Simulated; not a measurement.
**Run report: Al$_{16}$BH$_{3}$, geometry relaxation (part 1 of 2)**

- system: Al$_{16}$BH$_{3}$ (slab, 20 atoms in the cell)
- method: DFT PBEsol, scalar-relativistic, plane waves, PAW, PAW set soft_1, no spin polarisation

The input holds or restrains some coordinates. It belongs to a series of runs on one base structure; here: end point A relaxed.

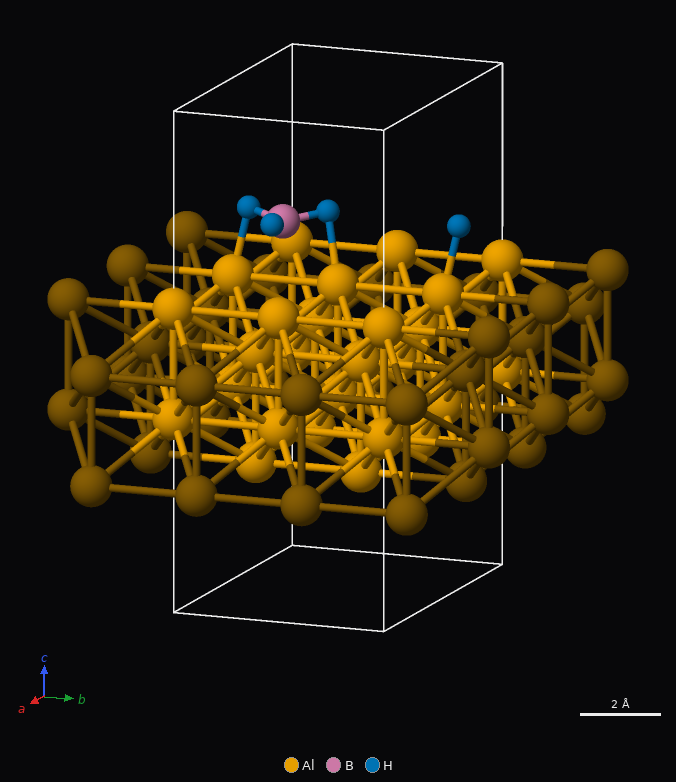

Figure 1. The starting structure (ball-and-stick view of the cell of the calculation, with the vacuum cut short, seen slightly off an axis; neighbours outside the cell are drawn fainter). An atom can appear more than once, as a periodic image.

The input:
```yaml
crystal:
  lattice:
    - [8.1, 0.0, 0.0]
    - [0.0, 5.727565, 0.0]
    - [0.0, 0.0, 17.295674]
  atoms:
    - { symbol: Al, position: [0.25, 0.25, 0.0578179] }
    - { symbol: Al, position: [0.75, 0.25, 0.0578179] }
    - { symbol: Al, position: [0.25, 0.75, 0.0578179] }
    - { symbol: Al, position: [0.75, 0.75, 0.0578179] }
    - { symbol: Al, position: [0.0, 0.0, 0.1406069] }
    - { symbol: Al, position: [0.5, 0.0, 0.1406069] }
    - { symbol: Al, position: [0.0, 0.5, 0.1406069] }
    - { symbol: Al, position: [0.5, 0.5, 0.1406069] }
    - { symbol: Al, position: [0.25, 0.25, 0.2233959] }
    - { symbol: Al, position: [0.75, 0.25, 0.2233959] }
    - { symbol: Al, position: [0.25, 0.75, 0.2233959] }
    - { symbol: Al, position: [0.75, 0.75, 0.2233959] }
    - { symbol: Al, position: [0.0, 0.0, 0.3061849] }
    - { symbol: Al, position: [0.5, 0.0, 0.3061849] }
    - { symbol: Al, position: [0.0, 0.5, 0.3061849] }
    - { symbol: Al, position: [0.5, 0.5, 0.3061849] }
    - { symbol: B, position: [0.5178076, 0.2479453, 0.3958027] }
    - { symbol: H, position: [0.6631151, 0.2785826, 0.4061232] }
    - { symbol: H, position: [0.4263929, 0.410586, 0.4061232] }
    - { symbol: H, position: [0.4639148, 0.0546671, 0.4061232] }
basis:
  ecutwfc: 420.0
kpoints:
  mp_grid: { grid: [2, 3, 1] }
hamiltonian:
  xc: pbesol
  pseudopotentials: { kind: paw, paw: { folder: soft_1 } }
scf:
  occupations: { method: gaussian, width: 0.15 }
  lower_state_search: "off"
relax:
  f_tol: 0.03
  max_steps: 60
  adjacent_minimum: "off"
  constraints: [{ sites: [0, 1, 2, 3] }]
```

Run as:
```bash
dft run input.yaml --threads 1 --pin off --max-ram 3072MiB --backend cpu --events-out ev --progress --plain --runs-dir out
```

Output:
```
Warning: [file] the record states the generating functional pbe (its physics header spells it `PBE`), which answers neither for hamiltonian.xc's functional nor for the pbesol family's — results may be inconsistent (PPs are generated against a specific XC)
Warning: [file] the record states the generating functional pbe (its physics header spells it `PBE`), which answers neither for hamiltonian.xc's functional nor for the pbesol family's — results may be inconsistent (PPs are generated against a specific XC)
Warning: [file] the record states the generating functional pbe (its physics header spells it `PBE`), which answers neither for hamiltonian.xc's functional nor for the pbesol family's — results may be inconsistent (PPs are generated against a specific XC)
Engine: dft, x86_64-unknown-linux-gnu
Pseudopotentials: kind: paw
Pseudopotential: Al, paw, valence charge 3, recommended cutoff 420 eV (normal), [file]
Pseudopotential: B, paw, valence charge 3, recommended cutoff 420 eV (normal), [file]
Pseudopotential: H, paw, valence charge 1, recommended cutoff 420 eV (normal), [file]
Functional definition: PBEsol
  exchange = pbesol_x
  correlation = pbesol_c
Crystal: 20 atoms, lattice volume = 802.403 Å³
Basis set: ecut = 420 eV, 15713 PW (Γ), exchange–correlation on 120×80×240 points (8 copies of the dense FFT grid, shifted against one another)
Bands: 47, of which v1, the nominal top of the filled ones, is band 27 counted from 1 (26 counted from 0)
Symmetry: 1 space group operations
Space group: P1 (ITA 1), of the structure as read, at distance tolerance 9.3e-5 Å
k-points: 4 of 6 (time reversal used)
Non-local potential: Al, projectors of the file, l = 0: 2, l = 1: 2, l = 2: 1
Non-local potential: B, projectors of the file, l = 0: 2, l = 1: 2, l = 2: 1
Non-local potential: H, projectors of the file, l = 0: 2, l = 1: 1
PAW form: soft (Blöchl's): semilocal exchange-correlation on the pseudo side does not see the compensation charge
PAW frozen core: Al, regenerated for the run's functional, and the local potential with it (the file was generated under x = pbe(κ = 0.804, μ = 0.2195149727645171), c = pbe(β = 0.06672455060314922))
PAW frozen core: B, regenerated for the run's functional, and the local potential with it (the file was generated under x = pbe(κ = 0.804, μ = 0.2195149727645171), c = pbe(β = 0.06672455060314922))
PAW one-centre angular grid: Al, 110 points (default); XC on 64 Gauss nodes
PAW one-centre angular grid: B, 110 points (default); XC on 64 Gauss nodes
PAW one-centre angular grid: H, 110 points (default); XC on 64 Gauss nodes
Initial density: superposition of atomic densities (neutral atoms: chi_scale 0, normalization atom)
Initial wavefunctions: pseudopotential atomic-orbital guess
Functional: x = pbesol(κ = 0.804, μ = 0.12345679012345678), c = pbesol(β = 0.046)
SCF iter   1: F=—  HF=-8592.089416 eV  |F-HF|=—  |Δ(HF+E_count)|=         —  Δρ=3.13e-2  dr2=2.64e1  ethr=3.10e-3  ⟨swp⟩=9.5  Hψ=1255  notcnv=0
preconditioner: auto → LDOS  [metal: Δε(μ)=0.042 eV  Ē_g=7.043 eV  σ=0.150 eV  W_gap=0.15  n_scr=78 (ndim 8)  ℏωp=9.6 eV  f_vac=0.430  D(μ)=8.92/eV (n_scr^D=42)  β→1.0]
SCF iter   2: F=—  HF=-8586.373464 eV  |F-HF|=—  |Δ(HF+E_count)|=    5.72e0  Δρ=1.47e-2  dr2=3.05e0  ethr=3.10e-3  ⟨swp⟩=3.8  Hψ=512  notcnv=0  defer=42
SCF iter   3: F=—  HF=-8585.793349 eV  |F-HF|=—  |Δ(HF+E_count)|=   5.80e-1  Δρ=3.72e-3  dr2=2.97e-1  ethr=3.10e-3  ⟨swp⟩=2.5  Hψ=372  notcnv=0  defer=44
SCF iter   4: F=—  HF=-8585.746821 eV  |F-HF|=—  |Δ(HF+E_count)|=   4.65e-2  Δρ=8.77e-4  dr2=3.25e-2  ethr=5.51e-4  ⟨swp⟩=2.5  Hψ=309  notcnv=0  defer=38
SCF iter   5: F=—  HF=-8585.743508 eV  |F-HF|=—  |Δ(HF+E_count)|=   3.31e-3  Δρ=2.85e-4  dr2=2.19e-3  ethr=6.01e-5  ⟨swp⟩=1.8  Hψ=197  notcnv=0  defer=38
SCF iter   6: F=—  HF=-8585.743330 eV  |F-HF|=—  |Δ(HF+E_count)|=   1.79e-4  Δρ=8.76e-5  dr2=1.96e-4  ethr=4.05e-6  ⟨swp⟩=2.0  Hψ=283  notcnv=0  defer=38
SCF iter   7: F=—  HF=-8585.743334 eV  |F-HF|=—  |Δ(HF+E_count)|=   4.48e-6  Δρ=2.74e-5  dr2=2.68e-5  ethr=3.63e-7  ⟨swp⟩=2.8  Hψ=256  notcnv=0  defer=38
SCF iter   8: F=-8585.743331 eV  HF=-8585.743333 eV  |F-HF|=2.18e-6  |Δ(HF+E_count)|=   6.24e-7  Δρ=9.26e-6  dr2=3.03e-6  ethr=4.17e-8  ⟨swp⟩=4.0  Hψ=539  notcnv=0
SCF 1 converged in 8 iterations: F = -8585.743331 eV  dr2 = 3.03e-6
  greatest PAW one-centre occupation: 0.545 electrons in one spin orbital (limit 2), on the B atom at site 16 (counted from 0), in its partial waves of l = 0
relax step   1: F+E_penalty+E_count = -8585.74333120 eV  Δ(F+E_penalty+E_count) = +0.000e0 eV  max|allowed force component| = 1.632e0 eV/Å  Δτ_max = 0.0000 Å  (8 SCF iters, dr2 threshold 2.25e-5 eV, accepted)
Initial density: handed on by an earlier stage of this run
Initial wavefunctions: those handed on with the density
iter 1 solved again at ethr=3.18e-4 eV; its pass at ethr=3.10e-3 eV (dr2=1.72e-1 eV) is discarded
SCF iter   1: F=—  HF=-8586.315856 eV  |F-HF|=—  |Δ(HF+E_count)|=         —  Δρ=3.53e-3  dr2=1.75e-1  ethr=3.18e-4  ⟨swp⟩=1.5  Hψ=856  notcnv=0  defer=36
preconditioner: auto → LDOS  [metal: Δε(μ)=0.070 eV  Ē_g=6.589 eV  σ=0.150 eV  W_gap=0.26  n_scr=78 (ndim 8)  ℏωp=9.6 eV  f_vac=0.470  D(μ)=9.11/eV (n_scr^D=42)  β→1.0]
SCF iter   2: F=—  HF=-8586.287984 eV  |F-HF|=—  |Δ(HF+E_count)|=   2.79e-2  Δρ=1.21e-3  dr2=2.85e-2  ethr=3.18e-4  ⟨swp⟩=2.0  Hψ=236  notcnv=0  defer=36
SCF iter   3: F=—  HF=-8586.284750 eV  |F-HF|=—  |Δ(HF+E_count)|=   3.23e-3  Δρ=3.58e-4  dr2=4.50e-3  ethr=5.27e-5  ⟨swp⟩=2.0  Hψ=278  notcnv=0  defer=36
SCF iter   4: F=—  HF=-8586.284322 eV  |F-HF|=—  |Δ(HF+E_count)|=   4.28e-4  Δρ=1.04e-4  dr2=2.73e-4  ethr=8.34e-6  ⟨swp⟩=2.5  Hψ=263  notcnv=0  defer=36
SCF iter   5: F=-8586.284295 eV  HF=-8586.284313 eV  |F-HF|=1.80e-5  |Δ(HF+E_count)|=   9.46e-6  Δρ=3.48e-5  dr2=2.92e-5  ethr=1.85e-7  ⟨swp⟩=3.8  Hψ=676  notcnv=0
SCF 2 converged in 5 iterations: F = -8586.284295 eV  dr2 = 2.92e-5
  greatest PAW one-centre occupation: 0.533 electrons in one spin orbital (limit 2), on the B atom at site 16 (counted from 0), in its partial waves of l = 0
relax step   2: F+E_penalty+E_count = -8586.28429492 eV  Δ(F+E_penalty+E_count) = -5.410e-1 eV  max|allowed force component| = 7.363e-1 eV/Å  Δτ_max = 0.1949 Å  (5 SCF iters, dr2 threshold 1.00e-4 eV, accepted)
iter 1 solved again at ethr=1.03e-3 eV; its pass at ethr=3.10e-3 eV (dr2=5.54e-1 eV) is discarded
SCF iter   1: F=—  HF=-8586.521722 eV  |F-HF|=—  |Δ(HF+E_count)|=         —  Δρ=4.99e-3  dr2=5.56e-1  ethr=1.03e-3  ⟨swp⟩=1.2  Hψ=837  notcnv=0  defer=37
preconditioner: auto → LDOS  [metal: Δε(μ)=0.082 eV  Ē_g=6.627 eV  σ=0.150 eV  W_gap=0.28  n_scr=78 (ndim 8)  ℏωp=9.6 eV  f_vac=0.475  D(μ)=7.49/eV (n_scr^D=22)  β→1.0]
SCF iter   2: F=—  HF=-8586.462187 eV  |F-HF|=—  |Δ(HF+E_count)|=   5.95e-2  Δρ=1.88e-3  dr2=1.03e-1  ethr=1.03e-3  ⟨swp⟩=2.0  Hψ=226  notcnv=0  defer=37
SCF iter   3: F=—  HF=-8586.447303 eV  |F-HF|=—  |Δ(HF+E_count)|=   1.49e-2  Δρ=6.05e-4  dr2=2.78e-2  ethr=1.92e-4  ⟨swp⟩=2.0  Hψ=243  notcnv=0  defer=37
SCF iter   4: F=—  HF=-8586.444999 eV  |F-HF|=—  |Δ(HF+E_count)|=   2.30e-3  Δρ=2.35e-4  dr2=2.74e-3  ethr=5.14e-5  ⟨swp⟩=1.0  Hψ=196  notcnv=0  defer=37
[...]
  greatest PAW one-centre occupation: 0.529 electrons in one spin orbital (limit 2), on the B atom at site 16 (counted from 0), in its partial waves of l = 0
relax step   3: F+E_penalty+E_count = -8586.44464873 eV  Δ(F+E_penalty+E_count) = -1.604e-1 eV  max|allowed force component| = 3.279e-1 eV/Å  Δτ_max = 0.1563 Å  (6 SCF iters, dr2 threshold 3.39e-5 eV, accepted)
preconditioner: auto → LDOS  [metal: Δε(μ)=0.085 eV  Ē_g=6.628 eV  σ=0.150 eV  W_gap=0.29  n_scr=78 (ndim 8)  ℏωp=9.6 eV  f_vac=0.474  D(μ)=6.99/eV (n_scr^D=22)  β→1.0]
  greatest PAW one-centre occupation: 0.530 electrons in one spin orbital (limit 2), on the B atom at site 16 (counted from 0), in its partial waves of l = 0
relax step   4: F+E_penalty+E_count = -8586.46470532 eV  Δ(F+E_penalty+E_count) = -2.006e-2 eV  max|allowed force component| = 1.993e-1 eV/Å  Δτ_max = 0.0828 Å  (5 SCF iters, dr2 threshold 2.13e-5 eV, accepted)
preconditioner: auto → LDOS  [metal: Δε(μ)=0.080 eV  Ē_g=6.608 eV  σ=0.150 eV  W_gap=0.28  n_scr=78 (ndim 8)  ℏωp=9.6 eV  f_vac=0.471  D(μ)=7.20/eV (n_scr^D=22)  β→1.0]
relax step   5: F+E_penalty+E_count = -8586.47714230 eV  Δ(F+E_penalty+E_count) = -1.244e-2 eV  max|allowed force component| = 9.418e-2 eV/Å  Δτ_max = 0.2000 Å  (5 SCF iters, dr2 threshold 7.88e-6 eV, accepted)
preconditioner: auto → LDOS  [metal: Δε(μ)=0.082 eV  Ē_g=6.610 eV  σ=0.150 eV  W_gap=0.29  n_scr=78 (ndim 8)  ℏωp=9.6 eV  f_vac=0.473  D(μ)=6.99/eV (n_scr^D=22)  β→1.0]
relax step   6: F+E_penalty+E_count = -8586.48267687 eV  Δ(F+E_penalty+E_count) = -5.535e-3 eV  max|allowed force component| = 6.648e-2 eV/Å  Δτ_max = 0.0811 Å  (5 SCF iters, dr2 threshold 1.98e-6 eV, accepted)
preconditioner: auto → LDOS  [metal: Δε(μ)=0.091 eV  Ē_g=6.618 eV  σ=0.150 eV  W_gap=0.32  n_scr=78 (ndim 8)  ℏωp=9.6 eV  f_vac=0.473  D(μ)=7.05/eV (n_scr^D=22)  β→1.0]
  greatest PAW one-centre occupation: 0.532 electrons in one spin orbital (limit 2), on the B atom at site 16 (counted from 0), in its partial waves of l = 0
relax step   7: F+E_penalty+E_count = -8586.48469768 eV  Δ(F+E_penalty+E_count) = -2.021e-3 eV  max|allowed force component| = 8.296e-2 eV/Å  Δτ_max = 0.0807 Å  (5 SCF iters, dr2 threshold 9.87e-7 eV, accepted)
preconditioner: auto → LDOS  [metal: Δε(μ)=0.082 eV  Ē_g=6.610 eV  σ=0.150 eV  W_gap=0.29  n_scr=78 (ndim 8)  ℏωp=9.6 eV  f_vac=0.473  D(μ)=6.90/eV (n_scr^D=22)  β→1.0]
relax step   8: F+E_penalty+E_count = -8586.48683032 eV  Δ(F+E_penalty+E_count) = -2.133e-3 eV  max|allowed force component| = 4.046e-2 eV/Å  Δτ_max = 0.0662 Å  (4 SCF iters, dr2 threshold 3.43e-6 eV, accepted)
preconditioner: auto → LDOS  [metal: Δε(μ)=0.085 eV  Ē_g=6.611 eV  σ=0.150 eV  W_gap=0.30  n_scr=78 (ndim 8)  ℏωp=9.6 eV  f_vac=0.473  D(μ)=6.98/eV (n_scr^D=22)  β→1.0]
relax step   9: F+E_penalty+E_count = -8586.48716540 eV  Δ(F+E_penalty+E_count) = -3.351e-4 eV  max|allowed force component| = 2.521e-2 eV/Å  Δτ_max = 0.0495 Å  (6 SCF iters, accepted)
preconditioner: auto → LDOS  [metal: Δε(μ)=0.086 eV  Ē_g=6.613 eV  σ=0.150 eV  W_gap=0.30  n_scr=78 (ndim 8)  ℏωp=9.6 eV  f_vac=0.473  D(μ)=6.90/eV (n_scr^D=22)  β→1.0]
relax step  10: F+E_penalty+E_count = -8586.48783484 eV  Δ(F+E_penalty+E_count) = -6.694e-4 eV  max|allowed force component| = 4.552e-2 eV/Å  Δτ_max = 0.0587 Å  (6 SCF iters, accepted)
preconditioner: auto → LDOS  [metal: Δε(μ)=0.087 eV  Ē_g=6.613 eV  σ=0.150 eV  W_gap=0.30  n_scr=78 (ndim 8)  ℏωp=9.6 eV  f_vac=0.473  D(μ)=6.88/eV (n_scr^D=22)  β→1.0]
relax step  11: F+E_penalty+E_count = -8586.48806409 eV  Δ(F+E_penalty+E_count) = -2.292e-4 eV  max|allowed force component| = 2.842e-2 eV/Å  Δτ_max = 0.0249 Å  (5 SCF iters, accepted)
preconditioner: auto → LDOS  [metal: Δε(μ)=0.087 eV  Ē_g=6.614 eV  σ=0.150 eV  W_gap=0.30  n_scr=78 (ndim 8)  ℏωp=9.6 eV  f_vac=0.473  D(μ)=6.87/eV (n_scr^D=22)  β→1.0]
relax step  12: F+E_penalty+E_count = -8586.48826446 eV  Δ(F+E_penalty+E_count) = -2.004e-4 eV  max|allowed force component| = 1.153e-2 eV/Å  Δτ_max = 0.0367 Å  (5 SCF iters, accepted)
preconditioner: auto → LDOS  [metal: Δε(μ)=0.086 eV  Ē_g=6.612 eV  σ=0.150 eV  W_gap=0.30  n_scr=78 (ndim 8)  ℏωp=9.6 eV  f_vac=0.473  D(μ)=6.85/eV (n_scr^D=22)  β→1.0]
relax step  13: F+E_penalty+E_count = -8586.48840881 eV  Δ(F+E_penalty+E_count) = -1.443e-4 eV  max|allowed force component| = 5.897e-3 eV/Å  Δτ_max = 0.0489 Å  (5 SCF iters, accepted)
```

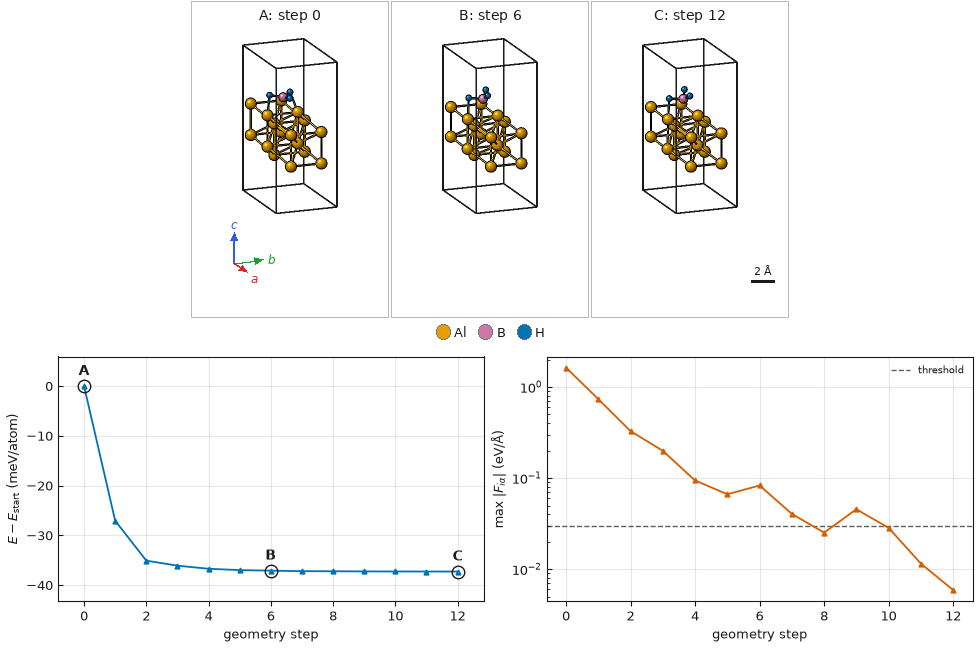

Figure 2. Frames of the restrained relaxation (ball-and-stick view of the cell of the calculation, with the vacuum cut short (origin shifted), seen slightly off an axis) above the curves, on which the letters mark them (the first geometry is step 0 here and step 1 in the log).

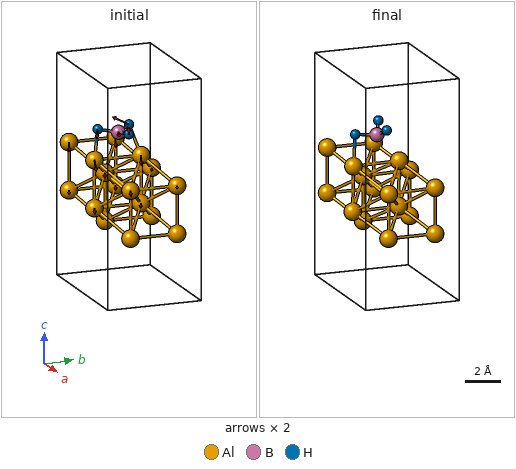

Figure 3. Before (left) and after (right) the restrained relaxation, at one scale (ball-and-stick view of the cell of the calculation, with the vacuum cut short (origin shifted), seen slightly off an axis). The red arrows give the displacements, magnified 2 times. The largest move is that of H19, 0.56 Å. Largest moves by element: H 0.56 Å, Al 0.39 Å, B 0.24 Å. The cell stays as it was. Distances before and after: Al16–H19 1.899 → 2.595 Å, Al1–Al9 2.864 → 2.659 Å, Al5–Al13 2.864 → 2.704 Å, Al7–Al15 2.864 → 2.714 Å. Among the angles that change: H19–B17–H20 117.8° → 101.5°, H18–B17–H20 117.8° → 106.5°, Al14–H20–B17 87.6° → 90.9°. After 12 geometry steps the energy has fallen by 37.3 meV per atom. Largest force component left free by the constraints: 1.6 eV/Å at the start, 0.0059 eV/Å at the end. (Atoms are counted from 1 in the order of the input.)

```
Free energy (F): -8586.488409 eV
Harris-Foulkes:  -8586.488409 eV  (|F-HF|=4.07e-8)
Internal energy: -8586.411297 eV  (E = F + TS)
E sigma→0 (E₀):  -8586.449853 eV
Entropy (-TS):   -0.077112 eV (-3.856 meV/atom)
Fermi energy:    -0.252031 eV
--- Per-component energies (eV) ---
  E_band       = -234.231534
[...]
  E_kinetic    = 432.950492
  E_local      = -6295.900662  (includes V_loc(G=0)·N_el)
  E_nonlocal   = 173.409385
  E_hartree    = 3020.306937
  E_xc         = -644.352674
  E_vxc        = -524.985686  (∫ρ·V_xc dr)
  E_paw        = -7384.416907  (= ΣΔE_a)
  E_vpaw       = -60.317338  (= ΣTr[D̂ρ^β])
  E_aug_tail   = -0.002974  (compensation charges beyond the density's cutoff)
  E_ewald      = 2111.274171
  E_core_change = 0.320936  (= ΣΔE_core)
  E_smearing   = -0.077112  (= −TS)
  E_closure    = 0.000000  (closes the sum)
  Σ components = -8586.488409   (vs F -8586.488409, Δ=0.00e0)
--- Forces (eV/Å), atoms counted from 1 ---
  atom   1  Al    -0.02431350     0.03793182    -0.11634594
  atom   2  Al     0.02711506     0.03107900    -0.11289890
  atom   3  Al     0.07623691    -0.03676438     0.11251691
  atom   4  Al    -0.07825144    -0.03142010     0.11551715
  atom   5  Al    -0.00180863     0.00045331    -0.00027183
  atom   6  Al     0.00168659     0.00028817     0.00058133
  atom   7  Al    -0.00154951    -0.00009402    -0.00053249
  atom   8  Al     0.00065008    -0.00111289    -0.00073349
  atom   9  Al     0.00066851    -0.00018625    -0.00036797
  atom  10  Al    -0.00099710    -0.00069342     0.00064324
  atom  11  Al     0.00033376     0.00013476     0.00077679
  atom  12  Al    -0.00001137     0.00086863     0.00045658
  atom  13  Al     0.00040816     0.00021215     0.00003179
  atom  14  Al     0.00030291     0.00105381     0.00567849
  atom  15  Al    -0.00017247    -0.00020042     0.00051175
  atom  16  Al     0.00297594    -0.00234092     0.00311687
  atom  17  B     -0.00499161    -0.00212595     0.00110227
  atom  18  H     -0.00571341    -0.00207742    -0.00299067
  atom  19  H      0.00303107    -0.00084889    -0.00356286
  atom  20  H      0.00434280     0.00589656    -0.00335723
  max |Σ_I F_I| component: 1.28e-4 eV/Å
```

Time and hardware: the PBEsol relaxation behind this (20 atoms in its input) took 65 s of wall time on one thread of Intel Xeon 6975P-C (Granite Rapids), with a peak memory of 0.76 GiB. The host was shared, and the program was a development build.
